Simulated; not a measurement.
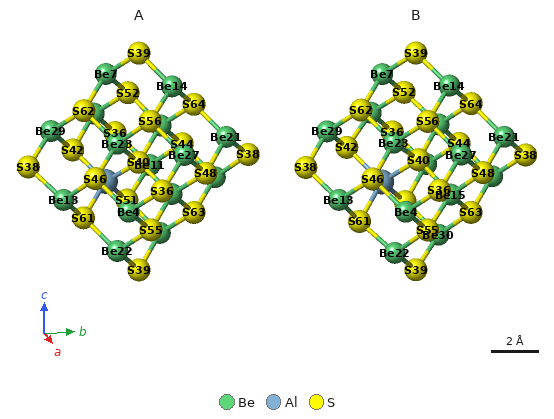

Two geometries of a defect cell of composition Be₃₁AlS₃₂, drawn at one scale. One is the start of a relaxation, the other its converged end. The picture is a ball-and-stick view of the atoms within 5.0 Å of the atom that moves most (axes of the cell of the calculation (origin shifted)), seen slightly off an axis.

These are results of DFT, PBEsol, PAW, plane waves, not measurements. Settings: plane-wave cutoff 420 eV; k-point mesh 1 × 1 × 1; mesh shifted by (0.25, 0.25, 0.25); collinear spin; atoms relaxed in a fixed cell; force threshold 0.03 eV/Å; at most 80 steps.

**Which of the two is the end point?**

Structure B is the relaxed one. The largest move is that of an S atom, 0.20 Å along [2 2 3]. Largest moves by element: S 0.20 Å, Be 0.11 Å, Al 0.06 Å. The cell stays as it was. Among the contacts that change: Al–S 2.024 → 2.234 Å, Al–S 2.042 → 2.225 Å, Al–S 2.112 → 2.268 Å, Al–S 2.112 → 2.225 Å. Bond angles that change, for instance: S–Be–S 111.6° → 104.7°, S–Be–S 110.6° → 104.1°, Be–S–Al 112.7° → 107.0°. The energy falls by 1.452 eV per cell of the calculation in 4 geometry steps. The largest force component goes from 2.6 to 0.024 eV/Å.

A run of the PBEsol relaxation behind this (64 atoms in its input) took 3.9 s (wall time) on one NVIDIA GB200 GPU, with 8 threads of Arm Neoverse V2. Command: `dft run in.yaml --threads 8 --pin off --max-ram 118750MiB --runs-dir r --events-out ev --progress --plain --backend cuda --devices 0, --max-vram 170GiB`. The host was shared, and the program was a development build.
